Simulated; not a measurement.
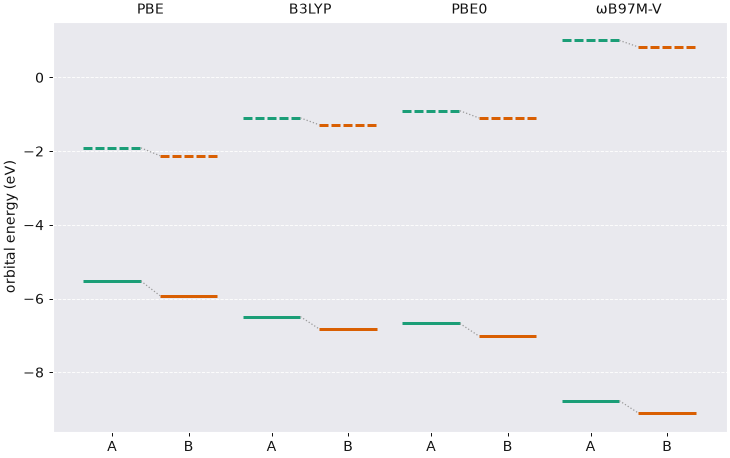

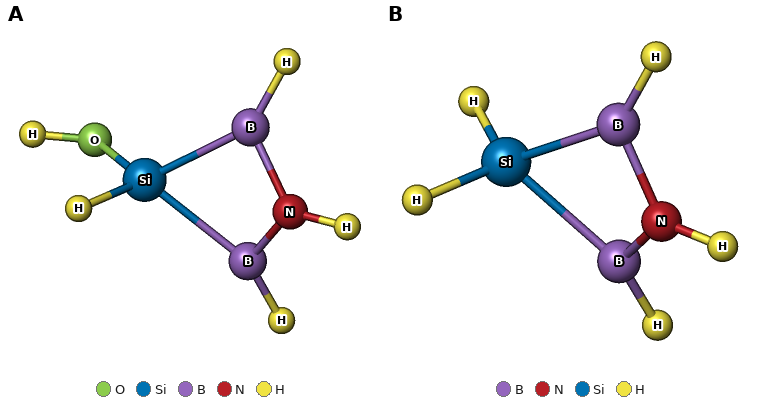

One change: A, B₂SiNH₅O (SMILES O[SiH]1BNB1), becomes B, B₂SiNH₅ (SMILES B1NB[SiH2]1). OH on Si is replaced by H. HOMO (solid) and LUMO (dashed) computed in def2-TZVPP at PBE0-D4/def2-TZVP geometries, both minima by their frequencies, gas phase. Empty levels above zero depend strongly on the basis.

**What does the change do to HOMO and LUMO?**

PBE: the HOMO falls by 0.40 eV, the LUMO falls by 0.21 eV, and the separation goes from 3.61 to 3.80 eV. B3LYP: the HOMO falls by 0.34 eV, the LUMO falls by 0.19 eV, and the separation goes from 5.39 to 5.54 eV. PBE0: the HOMO falls by 0.34 eV, the LUMO falls by 0.20 eV, and the separation goes from 5.77 to 5.92 eV. ωB97M-V: the HOMO falls by 0.34 eV, the LUMO falls by 0.18 eV, and the separation goes from 9.78 to 9.94 eV.

**Do the functionals agree on the effect?**

They agree on the direction for both levels; the HOMO shift lies between −0.40 and −0.34 eV and the LUMO shift between −0.21 and −0.18 eV, while the separations themselves differ by up to 6.2 eV between functionals.
